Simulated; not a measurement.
# SnH4O2: molecular dynamics (part 1 of 3)

SnH4O2, computed with RKS PBE0-D4/def2-SVP.

It belongs to a series of runs on one base structure; here: dynamics from the highest image of the converged band. Figures and captions count atoms from 1; the log counts them from 0 in places.

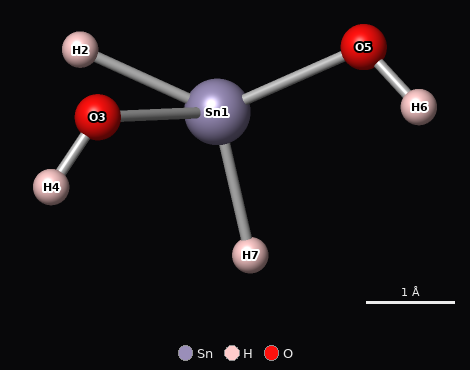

*The structure as given in the input (ball-and-stick view, seen at a tilt; atoms are numbered from 1 in the order of the input). Sticks mark near contacts.*

### Input
```yaml
crystal:
  periodic: [false, false, false]
  atoms:
    - { symbol: Sn, position_ang: [-0.299991, -0.115805, 0.515685] }
    - { symbol: H, position_ang: [0.977797, -0.065214, 1.722097] }
    - { symbol: O, position_ang: [1.844076, 0.058797, 0.430167] }
    - { symbol: H, position_ang: [2.344226, -0.733809, 0.184253] }
    - { symbol: O, position_ang: [-0.985494, 1.518692, -0.379976] }
    - { symbol: H, position_ang: [-1.209716, 1.363998, -1.305433] }
    - { symbol: H, position_ang: [-0.754597, -1.430557, -0.528792] }
basis:
  gaussian: { orbitals: def2-SVP }
hamiltonian:
  xc: pbe0
  dispersion: d4
md:
  timestep: 0.5
  n_steps: 200
  ensemble: nve
  temperature: 100.0
  initial_velocities: maxwell_boltzmann
  seed: 9297
```

Hardware: 1 thread of Arm Neoverse N1, 24 GiB of memory available, shared host.

Run as:
```bash
dft run input.yaml --threads 1 --pin off --max-ram 2048MiB --backend cpu --events-out ev --progress --plain --runs-dir out
```

### Log
```
Engine: dft, aarch64-unknown-linux-gnu
Functional definition: PBE0
  parameter a = 0.25
  parameter kappa = 0.804
  parameter beta = 0.06672455060314922
  exchange = (1 - a)*pbe_x(kappa = kappa, mu = beta*pi^2/3) + a*exact_x
  correlation = pbe_c(beta = beta)
871 factors; integrals over basis functions are off by at most 3.4e-4 eV
mean field evaluation 1: about -9971.2699 eV, gradient 7.1e1 eV
mean field evaluation 2: about -9910.7526 eV, gradient 1.7e2 eV
mean field evaluation 4: about -9980.0745 eV, gradient 2.2e1 eV
mean field evaluation 8: about -9981.0234 eV, gradient 1.7e-1 eV
mean field evaluation 16: about -9981.0235 eV, gradient 2.0e-5 eV
mean field -9981.02350707 eV, -366.7958485040 hartree, gradient 2.0e-5 eV, S^2 0.000000; 0 other end points of the search recorded, 0 dependent functions left out
the calculation of the forces begins
reference -9981.02353437 eV, -366.7958495073 hartree; 21, 21 occupied and 53, 53 virtual orbitals, 871 factors
md step     0: t =     0.00 fs  T =   100.0 K  F+E_penalty+E_count = -9981.10869527 eV  E_kin = 0.064630 eV  conserved = -9981.04406527 eV  (25 SCF iters)
these checks for a lower state are left out or cut short: starts, cluster_reference, orbital_swaps, neighbouring_geometries, increment
871 factors; integrals over basis functions are off by at most 3.4e-4 eV
mean field -9981.01986749 eV, -366.7957147518 hartree, gradient 2.5e-5 eV, S^2 0.000000; 0 other end points of the search recorded, 0 dependent functions left out
the calculation of the forces begins
reference -9981.01989474 eV, -366.7957157534 hartree; 21, 21 occupied and 53, 53 virtual orbitals, 871 factors
md step     1: t =     0.50 fs  T =    94.5 K  F+E_penalty+E_count = -9981.10505535 eV  E_kin = 0.061075 eV  conserved = -9981.04398000 eV  (27 SCF iters)
[... from here on the SCF iterations and repeated set-up lines of each step are left out, up to the last step ...]
md step     2: t =     1.00 fs  T =    80.5 K  F+E_penalty+E_count = -9981.09569598 eV  E_kin = 0.052033 eV  conserved = -9981.04366341 eV  (30 SCF iters)
md step     3: t =     1.50 fs  T =    65.5 K  F+E_penalty+E_count = -9981.08562098 eV  E_kin = 0.042336 eV  conserved = -9981.04328469 eV  (30 SCF iters)
md step     4: t =     2.00 fs  T =    58.1 K  F+E_penalty+E_count = -9981.08065596 eV  E_kin = 0.037561 eV  conserved = -9981.04309452 eV  (25 SCF iters)
md step     5: t =     2.50 fs  T =    62.6 K  F+E_penalty+E_count = -9981.08369517 eV  E_kin = 0.040466 eV  conserved = -9981.04322926 eV  (24 SCF iters)
md step     6: t =     3.00 fs  T =    76.0 K  F+E_penalty+E_count = -9981.09269331 eV  E_kin = 0.049105 eV  conserved = -9981.04358874 eV  (30 SCF iters)
md step     7: t =     3.50 fs  T =    90.1 K  F+E_penalty+E_count = -9981.10213876 eV  E_kin = 0.058211 eV  conserved = -9981.04392732 eV  (29 SCF iters)
md step     8: t =     4.00 fs  T =    97.0 K  F+E_penalty+E_count = -9981.10671575 eV  E_kin = 0.062663 eV  conserved = -9981.04405301 eV  (29 SCF iters)
md step     9: t =     4.50 fs  T =    93.4 K  F+E_penalty+E_count = -9981.10427791 eV  E_kin = 0.060345 eV  conserved = -9981.04393331 eV  (28 SCF iters)
md step    10: t =     5.00 fs  T =    81.7 K  F+E_penalty+E_count = -9981.09647260 eV  E_kin = 0.052810 eV  conserved = -9981.04366307 eV  (30 SCF iters)
md step    11: t =     5.50 fs  T =    68.1 K  F+E_penalty+E_count = -9981.08737884 eV  E_kin = 0.044002 eV  conserved = -9981.04337661 eV  (29 SCF iters)
md step    12: t =     6.00 fs  T =    59.2 K  F+E_penalty+E_count = -9981.08143006 eV  E_kin = 0.038245 eV  conserved = -9981.04318469 eV  (29 SCF iters)
md step    13: t =     6.50 fs  T =    59.5 K  F+E_penalty+E_count = -9981.08163435 eV  E_kin = 0.038485 eV  conserved = -9981.04314930 eV  (25 SCF iters)
md step    14: t =     7.00 fs  T =    70.1 K  F+E_penalty+E_count = -9981.08855286 eV  E_kin = 0.045274 eV  conserved = -9981.04327915 eV  (24 SCF iters)
md step    15: t =     7.50 fs  T =    87.6 K  F+E_penalty+E_count = -9981.10015589 eV  E_kin = 0.056627 eV  conserved = -9981.04352914 eV  (29 SCF iters)
md step    16: t =     8.00 fs  T =   106.4 K  F+E_penalty+E_count = -9981.11257209 eV  E_kin = 0.068771 eV  conserved = -9981.04380153 eV  (29 SCF iters)
md step    17: t =     8.50 fs  T =   120.2 K  F+E_penalty+E_count = -9981.12167397 eV  E_kin = 0.077711 eV  conserved = -9981.04396247 eV  (27 SCF iters)
md step    18: t =     9.00 fs  T =   125.8 K  F+E_penalty+E_count = -9981.12517398 eV  E_kin = 0.081280 eV  conserved = -9981.04389431 eV  (27 SCF iters)
md step    19: t =     9.50 fs  T =   125.0 K  F+E_penalty+E_count = -9981.12437010 eV  E_kin = 0.080788 eV  conserved = -9981.04358206 eV  (27 SCF iters)
md step    20: t =    10.00 fs  T =   125.4 K  F+E_penalty+E_count = -9981.12424381 eV  E_kin = 0.081069 eV  conserved = -9981.04317432 eV  (27 SCF iters)
md step    21: t =    10.50 fs  T =   136.5 K  F+E_penalty+E_count = -9981.13111377 eV  E_kin = 0.088193 eV  conserved = -9981.04292086 eV  (27 SCF iters)
md step    22: t =    11.00 fs  T =   163.9 K  F+E_penalty+E_count = -9981.14888335 eV  E_kin = 0.105899 eV  conserved = -9981.04298386 eV  (27 SCF iters)
md step    23: t =    11.50 fs  T =   206.3 K  F+E_penalty+E_count = -9981.17665002 eV  E_kin = 0.133355 eV  conserved = -9981.04329462 eV  (27 SCF iters)
md step    24: t =    12.00 fs  T =   257.0 K  F+E_penalty+E_count = -9981.20971503 eV  E_kin = 0.166098 eV  conserved = -9981.04361751 eV  (27 SCF iters)
md step    25: t =    12.50 fs  T =   308.4 K  F+E_penalty+E_count = -9981.24308754 eV  E_kin = 0.199341 eV  conserved = -9981.04374615 eV  (27 SCF iters)
md step    26: t =    13.00 fs  T =   357.5 K  F+E_penalty+E_count = -9981.27465994 eV  E_kin = 0.231032 eV  conserved = -9981.04362812 eV  (27 SCF iters)
md step    27: t =    13.50 fs  T =   406.6 K  F+E_penalty+E_count = -9981.30613932 eV  E_kin = 0.262792 eV  conserved = -9981.04334716 eV  (27 SCF iters, 3 dispersion substeps)
md step    28: t =    14.00 fs  T =   462.4 K  F+E_penalty+E_count = -9981.34186830 eV  E_kin = 0.298829 eV  conserved = -9981.04303888 eV  (32 SCF iters, 3 dispersion substeps)
md step    29: t =    14.50 fs  T =   532.1 K  F+E_penalty+E_count = -9981.38674574 eV  E_kin = 0.343923 eV  conserved = -9981.04282315 eV  (32 SCF iters, 3 dispersion substeps)
md step    30: t =    15.00 fs  T =   621.3 K  F+E_penalty+E_count = -9981.44431720 eV  E_kin = 0.401543 eV  conserved = -9981.04277424 eV  (32 SCF iters, 3 dispersion substeps)
md step    31: t =    15.50 fs  T =   731.3 K  F+E_penalty+E_count = -9981.51556402 eV  E_kin = 0.472650 eV  conserved = -9981.04291434 eV  (31 SCF iters, 3 dispersion substeps)
md step    32: t =    16.00 fs  T =   859.3 K  F+E_penalty+E_count = -9981.59855075 eV  E_kin = 0.555340 eV  conserved = -9981.04321106 eV  (31 SCF iters, 3 dispersion substeps)
md step    33: t =    16.50 fs  T =   998.6 K  F+E_penalty+E_count = -9981.68897457 eV  E_kin = 0.645397 eV  conserved = -9981.04357709 eV  (31 SCF iters, 3 dispersion substeps)
md step    34: t =    17.00 fs  T =  1141.4 K  F+E_penalty+E_count = -9981.78159143 eV  E_kin = 0.737709 eV  conserved = -9981.04388262 eV  (31 SCF iters, 3 dispersion substeps)
md step    35: t =    17.50 fs  T =  1281.5 K  F+E_penalty+E_count = -9981.87225805 eV  E_kin = 0.828257 eV  conserved = -9981.04400152 eV  (31 SCF iters, 3 dispersion substeps)
md step    36: t =    18.00 fs  T =  1417.2 K  F+E_penalty+E_count = -9981.95981775 eV  E_kin = 0.915924 eV  conserved = -9981.04389419 eV  (31 SCF iters, 3 dispersion substeps)
md step    37: t =    18.50 fs  T =  1551.7 K  F+E_penalty+E_count = -9982.04656868 eV  E_kin = 1.002891 eV  conserved = -9981.04367771 eV  (28 SCF iters, 3 dispersion substeps)
md step    38: t =    19.00 fs  T =  1690.8 K  F+E_penalty+E_count = -9982.13635759 eV  E_kin = 1.092769 eV  conserved = -9981.04358874 eV  (31 SCF iters, 3 dispersion substeps)
md step    39: t =    19.50 fs  T =  1836.9 K  F+E_penalty+E_count = -9982.23099546 eV  E_kin = 1.187189 eV  conserved = -9981.04380617 eV  (31 SCF iters, 3 dispersion substeps)
md step    40: t =    20.00 fs  T =  1985.7 K  F+E_penalty+E_count = -9982.32762117 eV  E_kin = 1.283337 eV  conserved = -9981.04428379 eV  (31 SCF iters, 3 dispersion substeps)
md step    41: t =    20.50 fs  T =  2126.8 K  F+E_penalty+E_count = -9982.41936847 eV  E_kin = 1.374581 eV  conserved = -9981.04478736 eV  (31 SCF iters, 3 dispersion substeps)
md step    42: t =    21.00 fs  T =  2249.3 K  F+E_penalty+E_count = -9982.49882814 eV  E_kin = 1.453739 eV  conserved = -9981.04508877 eV  (30 SCF iters, 3 dispersion substeps)
md step    43: t =    21.50 fs  T =  2346.3 K  F+E_penalty+E_count = -9982.56153578 eV  E_kin = 1.516428 eV  conserved = -9981.04510772 eV  (30 SCF iters, 3 dispersion substeps)
md step    44: t =    22.00 fs  T =  2417.5 K  F+E_penalty+E_count = -9982.60732067 eV  E_kin = 1.562410 eV  conserved = -9981.04491047 eV  (31 SCF iters, 3 dispersion substeps)
md step    45: t =    22.50 fs  T =  2467.5 K  F+E_penalty+E_count = -9982.63939345 eV  E_kin = 1.594763 eV  conserved = -9981.04463049 eV  (31 SCF iters, 3 dispersion substeps)
md step    46: t =    23.00 fs  T =  2503.4 K  F+E_penalty+E_count = -9982.66231406 eV  E_kin = 1.617921 eV  conserved = -9981.04439291 eV  (31 SCF iters, 3 dispersion substeps)
md step    47: t =    23.50 fs  T =  2530.9 K  F+E_penalty+E_count = -9982.67999209 eV  E_kin = 1.635709 eV  conserved = -9981.04428279 eV  (31 SCF iters, 3 dispersion substeps)
md step    48: t =    24.00 fs  T =  2553.0 K  F+E_penalty+E_count = -9982.69432724 eV  E_kin = 1.649998 eV  conserved = -9981.04432875 eV  (31 SCF iters, 3 dispersion substeps)
md step    49: t =    24.50 fs  T =  2568.8 K  F+E_penalty+E_count = -9982.70473024 eV  E_kin = 1.660225 eV  conserved = -9981.04450510 eV  (31 SCF iters, 3 dispersion substeps)
md step    50: t =    25.00 fs  T =  2574.4 K  F+E_penalty+E_count = -9982.70854594 eV  E_kin = 1.663811 eV  conserved = -9981.04473487 eV  (32 SCF iters, 3 dispersion substeps)
md step    51: t =    25.50 fs  T =  2564.5 K  F+E_penalty+E_count = -9982.70234373 eV  E_kin = 1.657450 eV  conserved = -9981.04489332 eV  (31 SCF iters, 3 dispersion substeps)
md step    52: t =    26.00 fs  T =  2536.0 K  F+E_penalty+E_count = -9982.68389151 eV  E_kin = 1.639039 eV  conserved = -9981.04485212 eV  (31 SCF iters, 3 dispersion substeps)
md step    53: t =    26.50 fs  T =  2490.4 K  F+E_penalty+E_count = -9982.65408268 eV  E_kin = 1.609518 eV  conserved = -9981.04456435 eV  (31 SCF iters, 3 dispersion substeps)
md step    54: t =    27.00 fs  T =  2434.5 K  F+E_penalty+E_count = -9982.61754865 eV  E_kin = 1.573413 eV  conserved = -9981.04413555 eV  (31 SCF iters, 3 dispersion substeps)
md step    55: t =    27.50 fs  T =  2378.4 K  F+E_penalty+E_count = -9982.58093422 eV  E_kin = 1.537130 eV  conserved = -9981.04380383 eV  (31 SCF iters, 3 dispersion substeps)
md step    56: t =    28.00 fs  T =  2329.4 K  F+E_penalty+E_count = -9982.54928115 eV  E_kin = 1.505504 eV  conserved = -9981.04377707 eV  (26 SCF iters, 3 dispersion substeps)
md step    57: t =    28.50 fs  T =  2288.3 K  F+E_penalty+E_count = -9982.52296424 eV  E_kin = 1.478913 eV  conserved = -9981.04405096 eV  (31 SCF iters, 3 dispersion substeps)
md step    58: t =    29.00 fs  T =  2248.7 K  F+E_penalty+E_count = -9982.49775797 eV  E_kin = 1.453344 eV  conserved = -9981.04441376 eV  (32 SCF iters, 3 dispersion substeps)
md step    59: t =    29.50 fs  T =  2202.3 K  F+E_penalty+E_count = -9982.46796309 eV  E_kin = 1.423332 eV  conserved = -9981.04463142 eV  (30 SCF iters, 3 dispersion substeps)
md step    60: t =    30.00 fs  T =  2143.5 K  F+E_penalty+E_count = -9982.42997204 eV  E_kin = 1.385368 eV  conserved = -9981.04460391 eV  (31 SCF iters, 3 dispersion substeps)
md step    61: t =    30.50 fs  T =  2072.6 K  F+E_penalty+E_count = -9982.38390985 eV  E_kin = 1.339529 eV  conserved = -9981.04438135 eV  (30 SCF iters, 3 dispersion substeps)
md step    62: t =    31.00 fs  T =  1994.3 K  F+E_penalty+E_count = -9982.33297566 eV  E_kin = 1.288885 eV  conserved = -9981.04409066 eV  (31 SCF iters, 3 dispersion substeps)
md step    63: t =    31.50 fs  T =  1915.0 K  F+E_penalty+E_count = -9982.28152151 eV  E_kin = 1.237664 eV  conserved = -9981.04385799 eV  (32 SCF iters, 3 dispersion substeps)
md step    64: t =    32.00 fs  T =  1840.2 K  F+E_penalty+E_count = -9982.23306163 eV  E_kin = 1.189296 eV  conserved = -9981.04376602 eV  (31 SCF iters, 3 dispersion substeps)
md step    65: t =    32.50 fs  T =  1771.7 K  F+E_penalty+E_count = -9982.18891450 eV  E_kin = 1.145070 eV  conserved = -9981.04384463 eV  (32 SCF iters, 3 dispersion substeps)
md step    66: t =    33.00 fs  T =  1707.6 K  F+E_penalty+E_count = -9982.14770314 eV  E_kin = 1.103634 eV  conserved = -9981.04406928 eV  (31 SCF iters, 3 dispersion substeps)
md step    67: t =    33.50 fs  T =  1642.3 K  F+E_penalty+E_count = -9982.10576803 eV  E_kin = 1.061409 eV  conserved = -9981.04435878 eV  (31 SCF iters, 3 dispersion substeps)
md step    68: t =    34.00 fs  T =  1568.8 K  F+E_penalty+E_count = -9982.05849916 eV  E_kin = 1.013916 eV  conserved = -9981.04458333 eV  (31 SCF iters, 3 dispersion substeps)
md step    69: t =    34.50 fs  T =  1482.0 K  F+E_penalty+E_count = -9982.00239629 eV  E_kin = 0.957793 eV  conserved = -9981.04460369 eV  (31 SCF iters, 3 dispersion substeps)
md step    70: t =    35.00 fs  T =  1381.5 K  F+E_penalty+E_count = -9981.93718771 eV  E_kin = 0.892836 eV  conserved = -9981.04435202 eV  (31 SCF iters, 3 dispersion substeps)
md step    71: t =    35.50 fs  T =  1273.2 K  F+E_penalty+E_count = -9981.86676372 eV  E_kin = 0.822848 eV  conserved = -9981.04391596 eV  (31 SCF iters, 3 dispersion substeps)
md step    72: t =    36.00 fs  T =  1167.0 K  F+E_penalty+E_count = -9981.79773756 eV  E_kin = 0.754207 eV  conserved = -9981.04353028 eV  (31 SCF iters, 3 dispersion substeps)
md step    73: t =    36.50 fs  T =  1071.4 K  F+E_penalty+E_count = -9981.73589484 eV  E_kin = 0.692478 eV  conserved = -9981.04341723 eV  (27 SCF iters, 3 dispersion substeps)
md step    74: t =    37.00 fs  T =   989.2 K  F+E_penalty+E_count = -9981.68292523 eV  E_kin = 0.639331 eV  conserved = -9981.04359439 eV  (31 SCF iters, 3 dispersion substeps)
md step    75: t =    37.50 fs  T =   916.5 K  F+E_penalty+E_count = -9981.63616811 eV  E_kin = 0.592306 eV  conserved = -9981.04386225 eV  (30 SCF iters, 3 dispersion substeps)
md step    76: t =    38.00 fs  T =   847.2 K  F+E_penalty+E_count = -9981.59155045 eV  E_kin = 0.547567 eV  conserved = -9981.04398387 eV  (30 SCF iters, 3 dispersion substeps)
md step    77: t =    38.50 fs  T =   778.7 K  F+E_penalty+E_count = -9981.54715306 eV  E_kin = 0.503295 eV  conserved = -9981.04385801 eV  (30 SCF iters, 3 dispersion substeps)
md step    78: t =    39.00 fs  T =   713.7 K  F+E_penalty+E_count = -9981.50483752 eV  E_kin = 0.461292 eV  conserved = -9981.04354539 eV  (30 SCF iters, 3 dispersion substeps)
md step    79: t =    39.50 fs  T =   659.5 K  F+E_penalty+E_count = -9981.46941802 eV  E_kin = 0.426229 eV  conserved = -9981.04318943 eV  (32 SCF iters, 3 dispersion substeps)
md step    80: t =    40.00 fs  T =   624.4 K  F+E_penalty+E_count = -9981.44647738 eV  E_kin = 0.403547 eV  conserved = -9981.04293055 eV  (32 SCF iters, 3 dispersion substeps)
md step    81: t =    40.50 fs  T =   614.7 K  F+E_penalty+E_count = -9981.44013860 eV  E_kin = 0.397279 eV  conserved = -9981.04285956 eV  (32 SCF iters, 3 dispersion substeps)
md step    82: t =    41.00 fs  T =   632.2 K  F+E_penalty+E_count = -9981.45157177 eV  E_kin = 0.408567 eV  conserved = -9981.04300492 eV  (32 SCF iters, 3 dispersion substeps)
md step    83: t =    41.50 fs  T =   673.3 K  F+E_penalty+E_count = -9981.47850361 eV  E_kin = 0.435171 eV  conserved = -9981.04333237 eV  (32 SCF iters, 3 dispersion substeps)
md step    84: t =    42.00 fs  T =   730.3 K  F+E_penalty+E_count = -9981.51575877 eV  E_kin = 0.472010 eV  conserved = -9981.04374908 eV  (32 SCF iters, 3 dispersion substeps)
md step    85: t =    42.50 fs  T =   793.2 K  F+E_penalty+E_count = -9981.55676095 eV  E_kin = 0.512646 eV  conserved = -9981.04411467 eV  (32 SCF iters, 3 dispersion substeps)
md step    86: t =    43.00 fs  T =   853.3 K  F+E_penalty+E_count = -9981.59575147 eV  E_kin = 0.551470 eV  conserved = -9981.04428195 eV  (32 SCF iters, 3 dispersion substeps)
md step    87: t =    43.50 fs  T =   906.5 K  F+E_penalty+E_count = -9981.63004920 eV  E_kin = 0.585875 eV  conserved = -9981.04417409 eV  (32 SCF iters, 3 dispersion substeps)
md step    88: t =    44.00 fs  T =   955.1 K  F+E_penalty+E_count = -9981.66115341 eV  E_kin = 0.617286 eV  conserved = -9981.04386770 eV  (31 SCF iters, 3 dispersion substeps)
md step    89: t =    44.50 fs  T =  1005.6 K  F+E_penalty+E_count = -9981.69352220 eV  E_kin = 0.649934 eV  conserved = -9981.04358859 eV  (31 SCF iters, 3 dispersion substeps)
```

The PBE0-D4/def2-SVP dynamics run behind this (7 atoms in its input) took 17 min of wall time on one thread of Arm Neoverse N1. The machine was shared, so the time is rough. The program was a development build.
